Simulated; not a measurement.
# Single-point calculation, with input and output: Mo

System: Mo (1 atom in the cell).
Method: DFT PBE, scalar-relativistic, plane waves, PAW, no spin polarisation.

It belongs to a series of runs on one base structure; here: volume 15.826 Å³/atom.

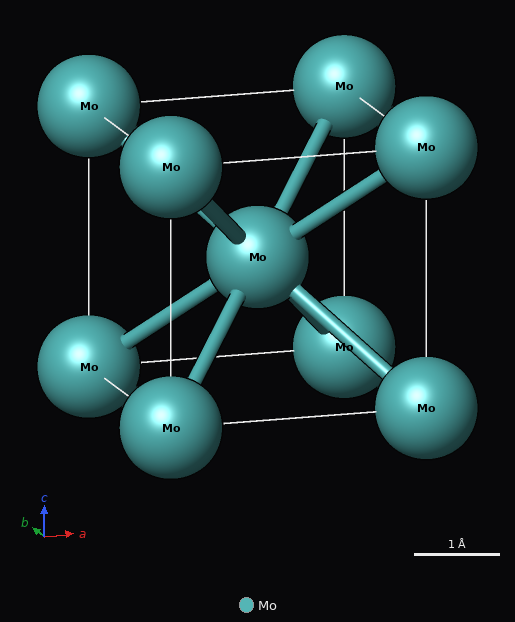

The structure as given in the input (ball-and-stick view of the cell 2 times as large as that of the calculation, set on its symmetry axes, seen slightly off an axis).

### Input
```yaml
crystal:
  lattice:
    - [-1.5816278589, 1.5816278589, 1.5816278589]
    - [1.5816278589, -1.5816278589, 1.5816278589]
    - [1.5816278589, 1.5816278589, -1.5816278589]
  atoms:
    - { symbol: Mo, position: [0.0, 0.0, 0.0] }
basis:
  ecutwfc: 600
  ecutrho_ratio: 5
kpoints:
  mp_grid: { grid: [8, 8, 8] }
hamiltonian:
  xc: pbe
scf:
  occupations: { method: gaussian, width: 0.05 }
output:
  forces: true
  stress: true
  eigenvalues: true
```

Hardware: 4 threads of an Arm (aarch64) CPU, shared host.

### Output
```
Engine: dft, aarch64-unknown-linux-gnu
Pseudopotentials: kind: paw
Pseudopotential: Mo, paw, valence charge 14, recommended cutoff 420 eV (normal), Mo.paw
Functional definition: PBE
  parameter kappa = 0.804
  parameter beta = 0.06672455060314922
  exchange = pbe_x(kappa = kappa, mu = beta*pi^2/3)
  correlation = pbe_c(beta = beta)
Crystal: 1 atoms, lattice volume = 15.826 Å³
Basis set: ecut = 600 eV, 531 PW (Γ), exchange–correlation on 50×50×50 points (8 copies of the dense FFT grid, shifted against one another)
Bands: 11, of which v1, the nominal top of the filled ones, is band 7 counted from 1 (6 counted from 0)
Symmetry: 48 space group operations
Space group: Im-3m (ITA 229), of the structure as read, at distance tolerance 2.5e-5 Å
k-points: 29 of 512
Non-local potential: Mo, projectors of the file, l = 0: 3, l = 1: 2, l = 2: 2, l = 3: 1
PAW form: soft (Blöchl's): semilocal exchange-correlation on the pseudo side does not see the compensation charge
PAW one-centre angular grid: Mo, 590 points (default); XC on 64 Gauss nodes
Initial density: superposition of atomic densities (neutral atoms: chi_scale 0, normalization atom), corrected by the library's trained network
Initial wavefunctions: pseudopotential atomic-orbital guess
Functional: x = pbe(κ = 0.804, μ = 0.2195149727645171), c = pbe(β = 0.06672455060314922)
SCF iter   1: F=—  HF=-4956.001375 eV  |F-HF|=—  |Δ(HF+E_count)|=         —  Δρ=2.93e-3  dr2=9.31e-4  ethr=1.77e-3  ⟨swp⟩=5.1  Hψ=1940  notcnv=0
preconditioner: auto → none  [insulator: Δε(μ)=0.134 eV  Ē_g=8.212 eV  σ=0.050 eV  W_gap=0.50  n_scr=0 (ndim 8)  ℏωp=22.9 eV  f_vac=0.000  D(μ)=1.08/eV (n_scr^D=12)  ε∞_Penn≈8.8]
SCF iter   2: F=—  HF=-4956.001270 eV  |F-HF|=—  |Δ(HF+E_count)|=   1.05e-4  Δρ=1.39e-3  dr2=1.25e-4  ethr=6.65e-6  ⟨swp⟩=2.4  Hψ=733  notcnv=0
SCF iter   3: F=—  HF=-4956.001277 eV  |F-HF|=—  |Δ(HF+E_count)|=   7.35e-6  Δρ=3.52e-4  dr2=1.12e-5  ethr=8.91e-7  ⟨swp⟩=1.6  Hψ=392  notcnv=0
SCF iter   4: F=—  HF=-4956.001277 eV  |F-HF|=—  |Δ(HF+E_count)|=   3.19e-7  Δρ=4.52e-5  dr2=7.53e-8  ethr=7.97e-8  ⟨swp⟩=2.2  Hψ=410  notcnv=0
iter 5 did not close the SCF: its close was put off for the readings that it lacked (scf_convergence_deferred on its scf_iter line)
SCF iter   5: F=-4956.001277 eV  HF=-4956.001277 eV  |F-HF|=3.36e-9  |Δ(HF+E_count)|=   1.47e-8  Δρ=1.21e-5  dr2=6.63e-9  ethr=5.38e-10  ⟨swp⟩=2.6  Hψ=518  notcnv=0
SCF iter   6: F=-4956.001277 eV  HF=-4956.001277 eV  |F-HF|=1.09e-10  |Δ(HF+E_count)|=   2.08e-9  Δρ=3.28e-6  dr2=3.73e-10  ethr=4.73e-11  ⟨swp⟩=1.4  Hψ=1007  notcnv=0
SCF 1 converged in 6 iterations: F = -4956.001277 eV  dr2 = 3.73e-10
  greatest PAW one-centre occupation: 0.998 electrons in one spin orbital (limit 2), on the Mo atom at site 0 (counted from 0), in its partial waves of l = 0
SCF converged after 6 iterations
Free energy (F): -4956.001277 eV
Harris-Foulkes:  -4956.001277 eV  (|F-HF|=1.09e-10)
Internal energy: -4955.999941 eV  (E = F + TS)
E sigma→0 (E₀):  -4956.000609 eV
Entropy (-TS):   -0.001336 eV (-1.336 meV/atom)
Fermi energy:    20.673362 eV
--- Per-component energies (eV) ---
  E_band       = -59.008421
  E_kinetic    = 440.511743
  E_local      = -792.467157  (includes V_loc(G=0)·N_el)
  E_nonlocal   = 142.433189
  E_hartree    = 261.625596
  E_xc         = -183.458664
  E_vxc        = -228.966235  (∫ρ·V_xc dr)
  E_paw        = -3201.140172  (= ΣΔE_a)
  E_vpaw       = -143.771007  (= ΣTr[D̂ρ^β])
  E_aug_tail   = -0.000004  (compensation charges beyond the density's cutoff)
  E_ewald      = -1623.504473
  E_smearing   = -0.001336  (= −TS)
  E_closure    = 0.000000  (closes the sum)
  Σ components = -4956.001277   (vs F -4956.001277, Δ=0.00e0)
--- Forces (eV/Å), atoms counted from 1 ---
  atom   1  Mo     0.00000000    -0.00000000     0.00000000
  max |Σ_I F_I| component: 1.95e-32 eV/Å
--- Stress (GPa, compression-positive) ---
       -0.001425       0.000000       0.000000
        0.000000      -0.001425       0.000000
        0.000000       0.000000      -0.001425
  P = ⅓ Tr σ = -0.0014 GPa (-0.014 kbar)
--- Band table (eV; the first three rows and the last of 29) ---
  k-point 0: bands = ["-40.4918", "-13.7774", "-13.7774", "-13.7774", "13.6157", "19.4561", "19.4561", "19.4561", "22.4338", "22.4338", "35.4789"]
  k-point 1: bands = ["-40.4557", "-13.9864", "-13.8423", "-13.7788", "14.2662", "19.1003", "19.3687", "20.0860", "22.0107", "22.4527", "35.8780"]
  k-point 2: bands = ["-40.3674", "-14.4728", "-13.9960", "-13.7825", "15.5732", "18.3465", "19.2547", "21.8324", "21.9135", "22.5925", "35.4521"]
  k-point 28: bands = ["-40.0633", "-14.7060", "-14.7060", "-14.7060", "15.4602", "15.4602", "24.7001", "24.7001", "24.7001", "29.7560", "29.7560"]
```

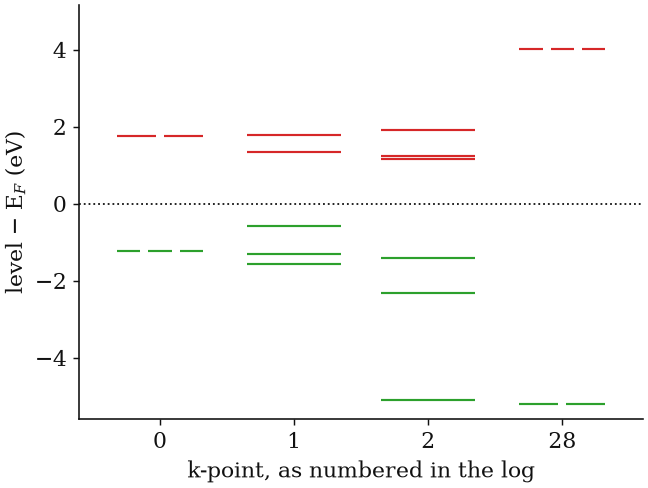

Kohn–Sham levels near the Fermi level (dotted) at the few k-points that the log prints; levels within 0.02 eV of each other stand side by side. The system is metallic on the full mesh.

### Summary

- outcome: converged
- space group (tolerance 0.01 Å): Im-3m (229)
- electrons treated: 14
- free energy: −4956.0013 eV
- Fermi energy: 20.673 eV
- gap on the k-point mesh: none (metallic)
- pressure: 0.00 GPa
- largest force (length of the vector): under 0.001 eV/Å
- peak memory: 0.27 GiB

Run time: a run of the PBE single point behind this took 0.31 s of wall time on 4 threads (processor not recorded). The program was a development build.
